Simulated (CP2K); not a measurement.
# MgBr2 (SMILES [Br][Mg][Br]), run twice

Wanted: energy and forces of MgBr2, GFN1-xTB.

The calculation is run with CP2K 2026.2.

3 further runs of the same task are left out: 1 that didn't finish, 2 set aside as unsound or not needed.

## (1) The molecule

The species is MgBr2 (3 atoms), meant as a singlet with charge 0. As SMILES, `[Br][Mg][Br]`. Geometry: a GFN2-xTB relaxation, a rough one for these elements and not checked as a minimum.

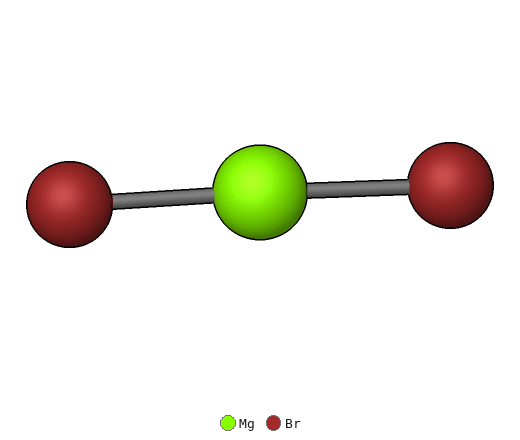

Viewed from a chosen angle; magnesium green, bromine red.

## (2) The input as first written

Input file run.inp:

```
&GLOBAL
 PROJECT run
 RUN_TYPE ENERGY_FORCE
 PRINT_LEVEL MEDIUM
&END GLOBAL

&FORCE_EVAL
 METHOD QUICKSTEP
 &DFT
  &QS
   METHOD PM7
   EPS_DEFAULT 1.0E-10
   &XTB
    GFN_TYPE TBLITE
    &TBLITE
     METHOD GFN2
    &END TBLITE
    CHECK_ATOMIC_CHARGES F
   &END XTB
  &END QS
  &POISSON
   PERIODIC NONE
   POISSON_SOLVER ANALYTIC
  &END POISSON
  &SCF
   SCF_GUESS ATOMIC
   EPS_SCF 1.0E-06
   MAX_SCF 150
   ADDED_MOS 2
   &DIAGONALIZATION
    ALGORITHM STANDARD
   &END DIAGONALIZATION
   &MIXING
    METHOD DIRECT_P_MIXING
    ALPHA 0.4
   &END MIXING
  &END SCF
  &PRINT
   &MOMENTS
    PERIODIC F
    REFERENCE COM
    MAX_MOMENT 1
   &END MOMENTS
   &MO ON
    ENERGIES T
    OCCUPATION_NUMBERS T
    NDIGITS 6
    &EACH
     QS_SCF 0
    &END EACH
    ADD_LAST NUMERIC
   &END MO
   &HIRSHFELD OFF
   &END HIRSHFELD
  &END PRINT
 &END DFT
 &SUBSYS
  &CELL
   ABC 16 16 20.7
   PERIODIC NONE
  &END CELL
  &COORD
   Mg    -0.018840    -0.010870    -0.000600
   Br    -0.007350    -0.015090     2.355840
   Br     0.026190     0.025960    -2.355240
  &END COORD
  &TOPOLOGY
   &CENTER_COORDINATES
   &END CENTER_COORDINATES
  &END TOPOLOGY
 &END SUBSYS
 &PRINT
  &FORCES ON
  &END FORCES
 &END PRINT
&END FORCE_EVAL
```

Run with:

```
$ OMP_NUM_THREADS=1 cp2k.psmp -i run.inp > run.out 2>&1
```

Output:

```text
*******************************************************************************
 *   ___                                                                       *
 *  /   \                                                                      *
 * [ABORT]                                                                     *
 *  \___/                    invalid value for enumeration:PM7                 *
 *    |                                                                        *
 *  O/|                                                                        *
 * /| |                                                                        *
 * / \                                     input/input_enumeration_types.F:215 *
 *******************************************************************************

 ===== Routine Calling Stack =====

            6 val_create_parsing
            5 section_vals_parse
            4 section_vals_parse
            3 section_vals_parse
            2 section_vals_parse
            1 read_input

Program received signal SIGABRT: Process abort signal.

Backtrace for this error:
#0  0x58fc6f11f957 in ???
#1  0x58fc8f9d4cac in __pthread_kill_implementation
#2  0x58fc8f97bfb7 in raise
#3  0x58fc8f965d37 in abort
#4  0x58fc6f7f2d83 in ???
#5  0x58fc6f7f4297 in ???
#6  0x58fc6f7f4497 in ???
#7  0x58fc6f95226f in ???
#8  0x58fc6f96183b in ???
#9  0x58fc6f96367b in ???
#10  0x58fc6f9638f7 in ???
#11  0x58fc6f9638f7 in ???
#12  0x58fc6f9638f7 in ???
#13  0x58fc6f239807 in ???
#14  0x58fc6faa4e8b in ???
#15  0x58fc6faa9d0b in ???
#16  0x58fc6f1c0db3 in ???
#17  0x58fc6f1bef13 in ???
#18  0x58fc8f966573 in __libc_start_call_main
#19  0x58fc8f966657 in __libc_start_main_impl
#20  0x58fc6f1bf06f in ???
#21  0xffffffffffffffff in ???
```

It took 0.32 s on 1 thread of Arm Neoverse N1, shared host; peak memory 0.13 GiB.

## (3) Diagnosis

The input was rejected.

The telling line is `\___/                    invalid value for enumeration:PM7`. The cause is that the keyword for the method is given a word that it doesn't take. Among its listed settings the sound run differs in this, and the input shows the rest: method GFN1-xTB in place of GFN2-xTB; cell (8, 8, 12.7) in place of (16, 16, 20.7); vacuum round the molecule 4 in place of 8.

## (4) Second attempt

Input file qs.inp:

```
&GLOBAL
 PROJECT_NAME qs
 RUN_TYPE ENERGY_FORCE
 PRINT_LEVEL MEDIUM
&END GLOBAL

&FORCE_EVAL
 METHOD Quickstep
 &DFT
  CHARGE 0
  MULTIPLICITY 1
  &QS
   METHOD XTB
   EPS_DEFAULT 1.0E-10
   &XTB
    GFN_TYPE TBLITE
    &TBLITE
     METHOD GFN1
    &END TBLITE
    CHECK_ATOMIC_CHARGES F
   &END XTB
  &END QS
  &POISSON
   PERIODIC NONE
   POISSON_SOLVER ANALYTIC
  &END POISSON
  &SCF
   SCF_GUESS ATOMIC
   EPS_SCF 1.0E-06
   MAX_SCF 150
   ADDED_MOS 4
   &DIAGONALIZATION
    ALGORITHM STANDARD
   &END DIAGONALIZATION
   &MIXING
    METHOD DIRECT_P_MIXING
    ALPHA 0.4
   &END MIXING
  &END SCF
  &PRINT
   &MOMENTS
    PERIODIC F
    REFERENCE COM
    MAX_MOMENT 1
   &END MOMENTS
   &MO ON
    ENERGIES T
    OCCUPATION_NUMBERS T
    NDIGITS 6
    &EACH
     QS_SCF 0
    &END EACH
    ADD_LAST NUMERIC
   &END MO
   &HIRSHFELD OFF
   &END HIRSHFELD
  &END PRINT
 &END DFT
 &SUBSYS
  &CELL
   ABC [angstrom] 8 8 12.7
   PERIODIC NONE
  &END CELL
  &COORD
   Mg    -0.018840    -0.010870    -0.000600
   Br    -0.007350    -0.015090     2.355840
   Br     0.026190     0.025960    -2.355240
  &END COORD
  &TOPOLOGY
   &CENTER_COORDINATES
   &END CENTER_COORDINATES
  &END TOPOLOGY
 &END SUBSYS
 &PRINT
  &FORCES ON
  &END FORCES
 &END PRINT
&END FORCE_EVAL
```

Run with:

```
$ OMP_NUM_THREADS=1 cp2k.psmp -i qs.inp > qs.out 2>&1
```

Output:

```text
CP2K| version string:                                       CP2K version 2026.2
[...]
 GLOBAL| Method name                                                        CP2K
[...]
 GLOBAL| Run type                                                   ENERGY_FORCE
[...]
                             - Atoms:                                          3
[...]
                             - Spherical basis functions:                     22
[...]
 Number of electrons:                                                         16
[...]
  *** SCF run converged in    25 steps ***
[...]
  Fermi energy:                                                -0.32057609275580
[...]
 TB_DIPOLE| Moment [Debye]         -0.04689425      -0.02704865      -0.00315255
 TB_DIPOLE| Derivative [a.u.]       0.00000000       0.00000000       0.00000000
[...]
 ENERGY| Total FORCE_EVAL ( QS ) energy [hartree]             -8.555031841417371
 FORCES| Atomic forces [hartree/bohr]
 FORCES|   Atom     x               y               z               |f|
 FORCES|      1  1.55147233E-04  8.83500770E-05  2.57779296E-04   3.13570671E-04
 FORCES|      2 -6.88712330E-05 -3.25430972E-05 -1.56427533E-03   1.56612886E-03
 FORCES|      3 -8.62760004E-05 -5.58069799E-05  1.30649604E-03   1.31053038E-03
 FORCES| Sum     8.40256684E-19 -1.55854062E-19  6.28837260E-18
 FORCES| Total atomic force                                       6.34617615E-18
[...]
```

Wall time 0.42 s (1 thread of Arm Neoverse N1, shared host); peak memory 0.14 GiB.

## (5) Outcome

At GFN1-xTB:

| quantity | value |
| --- | --- |
| total energy | -8.55503 Eh |
| dipole moment (from atomic charges alone) | 0.05 D |
| HOMO energy | -11.27 eV |
| LUMO energy | -7.83 eV |
| HOMO–LUMO gap | 3.44 eV |
| largest force on an atom | 0.081 eV/Å |

In words: The dipole comes from point charges on the atoms alone, without atomic dipoles, so it is partial.
